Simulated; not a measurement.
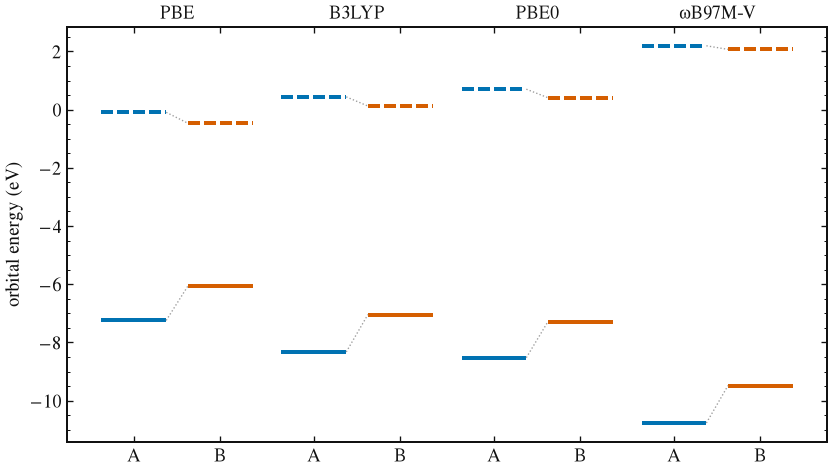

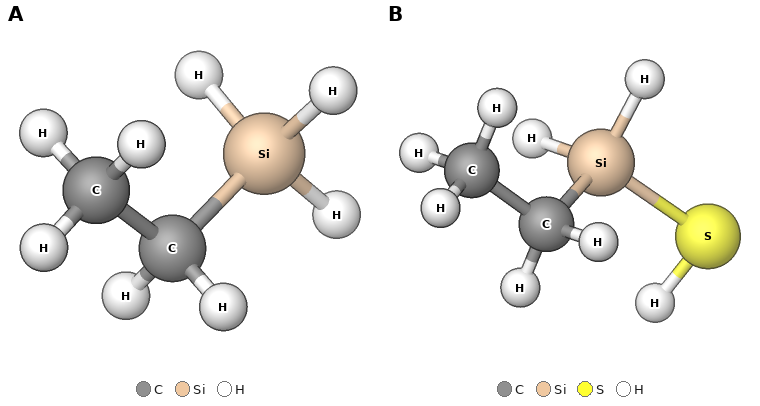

One change: A, C₂H₈Si (SMILES CC[SiH3]), becomes B, C₂H₈SSi (SMILES CC[SiH2]S). H on Si is replaced by SH. HOMO (solid) and LUMO (dashed) computed in def2-TZVPP at PBE0-D4/def2-TZVP geometries, both minima by their frequencies, gas phase. Empty levels above zero depend strongly on the basis.

> What does the change do to HOMO and LUMO?

PBE: the HOMO rises by 1.18 eV, the LUMO falls by 0.37 eV, and the separation goes from 7.15 to 5.60 eV. B3LYP: the HOMO rises by 1.28 eV, the LUMO falls by 0.32 eV, and the separation goes from 8.76 to 7.17 eV. PBE0: the HOMO rises by 1.24 eV, the LUMO falls by 0.29 eV, and the separation goes from 9.22 to 7.69 eV. ωB97M-V: the HOMO rises by 1.28 eV, the LUMO falls by 0.12 eV, and the separation goes from 12.96 to 11.55 eV.

> Do the functionals agree on the effect?

They agree on the direction for both levels; the HOMO shift lies between 1.18 and 1.28 eV and the LUMO shift between −0.37 and −0.12 eV, while the separations themselves differ by up to 6.0 eV between functionals.

Caveats: one conformer of each flexible molecule.
